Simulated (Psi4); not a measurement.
# C2H4P+ (SMILES C1=C[PH2+]1) at MP2/aug-cc-pVDZ

Aim: the vertical electron affinity of C2H4P+ at MP2/aug-cc-pVDZ, from 2 runs. 

The results are computed with Psi4 1.11.

1 further run of the same task is left out (set aside as unsound or not needed).

## Step 1: Starting point

C2H4P+: 7 atoms, total charge +1, spin state singlet. SMILES: `C1=C[PH2+]1`. The coordinates come from a GFN2-xTB relaxation.

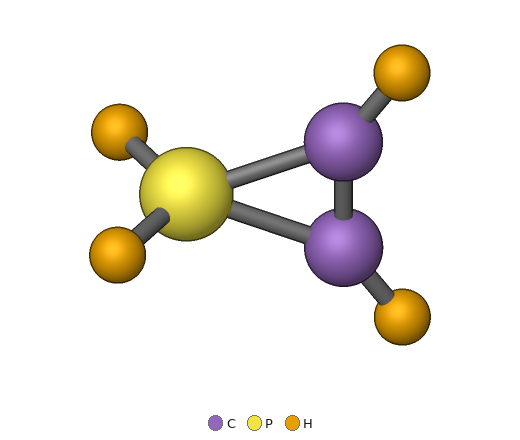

The structure, seen from a chosen angle (carbon purple, phosphorus yellow, hydrogen amber).

## Step 2: A single-point energy at MP2/aug-cc-pVDZ

Contents of job.in:

```
memory 1.6 GB

molecule {
  1 1
  C     -1.47109510    -1.07068103    -0.44338644
  C     -0.47050401     0.94890708    -1.54674083
  P      1.21191916     0.07832915     1.23839422
  H     -2.95016484    -2.45167398    -0.54732138
  H     -0.62102070     2.22898866    -3.11022464
  H      0.81972540     1.44815382     3.42212394
  H      3.48114008    -1.18204259     0.98715513
  units bohr
  symmetry c1
}

set {
  reference rhf
  puream true
  e_convergence 1e-09
  d_convergence 1e-08
  scf_type pk
  num_frozen_docc 7
  mp2_type conv
}

result = energy('mp2/aug-cc-pVDZ')
```

Run with:

```
$ psi4 -i job.in -o job.out -n 1
```

job.out, cut to the lines that bear on the results:

```text
[...]
  Running in c1 symmetry.
[...]
  Nuclear repulsion =   99.413318325805093
[...]
  Multiplicity = 1
[...]
  Nalpha       = 15
  Nbeta        = 15
[...]
    Number of basis functions: 109
[...]
   @RHF iter   1:  -418.39096569723972    4.84247e-02   2.81606e-03 DIIS/ADIIS
[...]
   @RHF iter  11:  -418.46640233134855   -4.20641e-12   3.54853e-09 DIIS
[...]
    Orbital Energies [Eh]
    ---------------------
    Doubly Occupied:
       1A    -80.260043     2A    -11.516326     3A    -11.514549
       4A     -7.797625     5A     -5.694354     6A     -5.693315
       7A     -5.692925     8A     -1.374191     9A     -1.066737
      10A     -1.002834    11A     -0.912493    12A     -0.838060
      13A     -0.750946    14A     -0.662077    15A     -0.643079
[...]
  @RHF Final Energy:  -418.46640233134855
   => Energetics <=
    Nuclear Repulsion Energy =             99.4133183258050934
    One-Electron Energy =                -764.9203313461558764
    Two-Electron Energy =                 247.0406106890022215
    Total Energy =                       -418.4664023313485472
[...]
 Multipole Moments:
 ------------------------------------------------------------------------------------
     Multipole            Electronic (a.u.)      Nuclear  (a.u.)        Total (a.u.)
 ------------------------------------------------------------------------------------
 L = 1.  Multiply by 2.5417464519 to convert [e a0] to [Debye]
 Dipole X            :          0.8191674           -0.6080926            0.2110748
 Dipole Y            :          0.0556591           -0.0421915            0.0134676
 Dipole Z            :          0.8331206           -0.6166390            0.2164816
 Magnitude           :                                                    0.3026520
[...]
	SCS-MP2 Total Energy (a.u.)        :  -418.84722579070018
	SOS-MP2 Total Energy (a.u.)        :  -418.81762878667786
	SCSN-MP2 Total Energy (a.u.)       :  -418.62267451258657
[...]
	SOS-PI-MP2 Total Energy (a.u.)     :  -418.87616652923276
[...]
	MP2 Total Energy (a.u.)            :  -418.84788205619003
[...]
```

Run time: 8.4 s. Hardware: 1 thread of Intel Xeon 6975P-C (Granite Rapids), shared host; peak memory 0.75 GiB.

## Step 3: Doublet neutral C2H4P, same level

Contents of input.inp:

```
memory 1600 mb

molecule system {
  0 2
  C     -1.47109510    -1.07068103    -0.44338644
  C     -0.47050401     0.94890708    -1.54674083
  P      1.21191916     0.07832915     1.23839422
  H     -2.95016484    -2.45167398    -0.54732138
  H     -0.62102070     2.22898866    -3.11022464
  H      0.81972540     1.44815382     3.42212394
  H      3.48114008    -1.18204259     0.98715513
  units bohr
  symmetry c1
}

set {
  basis           aug-cc-pVDZ
  reference       uhf
  puream          true
  e_convergence   1e-09
  d_convergence   1e-08
  scf_type        pk
  num_frozen_docc 7
  mp2_type        conv
  maxiter         200
}

e_tot = energy('mp2')
print_variables()
```

Run with:

```
$ psi4 -i input.inp -o input.out -n 1
```

input.out, cut to the lines that bear on the results:

```text
[...]
  Running in c1 symmetry.
[...]
  Nuclear repulsion =   99.413318325805093
[...]
  Multiplicity = 2
[...]
  Nalpha       = 16
  Nbeta        = 15
[...]
    Number of basis functions: 109
[...]
   @UHF iter   1:  -418.42002672376930    1.93637e-02   4.83149e-03 DIIS/ADIIS
[...]
   @UHF iter  18:  -418.60336306743670   -6.02540e-11   4.70766e-09 DIIS
[...]
   @S^2 Observed:                7.752750458E-01
[...]
    Orbital Energies [Eh]
    ---------------------
    Alpha Occupied:
       1A    -80.018549     2A    -11.227394     3A    -11.225871
       4A     -7.556121     5A     -5.453240     6A     -5.452142
       7A     -5.450705     8A     -1.116292     9A     -0.832081
      10A     -0.765596    11A     -0.657196    12A     -0.621009
      13A     -0.493204    14A     -0.451370    15A     -0.414216
      16A     -0.182034
    Alpha Virtual:
      17A      0.031793    18A      0.047119    19A      0.049606
      20A      0.052212    21A      0.074843    22A      0.082721
      23A      0.128409    24A      0.135383    25A      0.144039
[...]
  @UHF Final Energy:  -418.60336306743670
   => Energetics <=
    Nuclear Repulsion Energy =             99.4133183258050934
    One-Electron Energy =                -772.6173631853650932
    Two-Electron Energy =                 254.6006817921232823
    Total Energy =                       -418.6033630674367032
  UHF NO Occupations:
  HONO-2 :   14  A 1.9963325
  HONO-1 :   15  A 1.9935654
[...]
 Multipole Moments:
 ------------------------------------------------------------------------------------
     Multipole            Electronic (a.u.)      Nuclear  (a.u.)        Total (a.u.)
 ------------------------------------------------------------------------------------
 L = 1.  Multiply by 2.5417464519 to convert [e a0] to [Debye]
 Dipole X            :          1.3482561           -0.6080926            0.7401635
 Dipole Y            :          0.0890402           -0.0421915            0.0468487
 Dipole Z            :          1.3742542           -0.6166390            0.7576152
 Magnitude           :                                                    1.0601970
[...]
	SCS-MP2 Total Energy (a.u.)        :  -418.99853868607283
	SOS-MP2 Total Energy (a.u.)        :  -418.96555674240756
	SCSN-MP2 Total Energy (a.u.)       :  -418.77750772998940
[...]
	SOS-PI-MP2 Total Energy (a.u.)     :  -419.02592235490272
[...]
	MP2 Total Energy (a.u.)            :  -419.00413696090828
[...]
```

Run time: 11 s. Hardware: 1 thread of Intel Xeon 6975P-C (Granite Rapids), shared host; peak memory 0.76 GiB.

## Step 4: What came out

At MP2/aug-cc-pVDZ, 7 core orbitals frozen:

```
                                                                         quantity          value
                                                     singlet C2H4P+: total energy  -418.84788 Eh
                              singlet C2H4P+: HOMO energy (Hartree–Fock orbitals)      -17.50 eV
                              singlet C2H4P+: LUMO energy (Hartree–Fock orbitals)       -3.08 eV
                            singlet C2H4P+: HOMO–LUMO gap (Hartree–Fock orbitals)       14.42 eV
                      singlet C2H4P+: correlation energy (7 core orbitals frozen)     -381.5 mEh
                                              doublet neutral C2H4P: total energy  -419.00414 Eh
doublet neutral C2H4P: HOMO energy (Hartree–Fock orbitals) (highest over α and β)       -4.95 eV
 doublet neutral C2H4P: LUMO energy (Hartree–Fock orbitals) (lowest over α and β)        0.87 eV
               doublet neutral C2H4P: correlation energy (7 core orbitals frozen)     -400.8 mEh
                         doublet neutral C2H4P: ⟨S²⟩ of the reference determinant          0.775
                              vertical electron affinity (to the doublet neutral)       4.252 eV
```

In words: At fixed nuclei the extra electron is bound by 4.25 eV (98 kcal/mol).
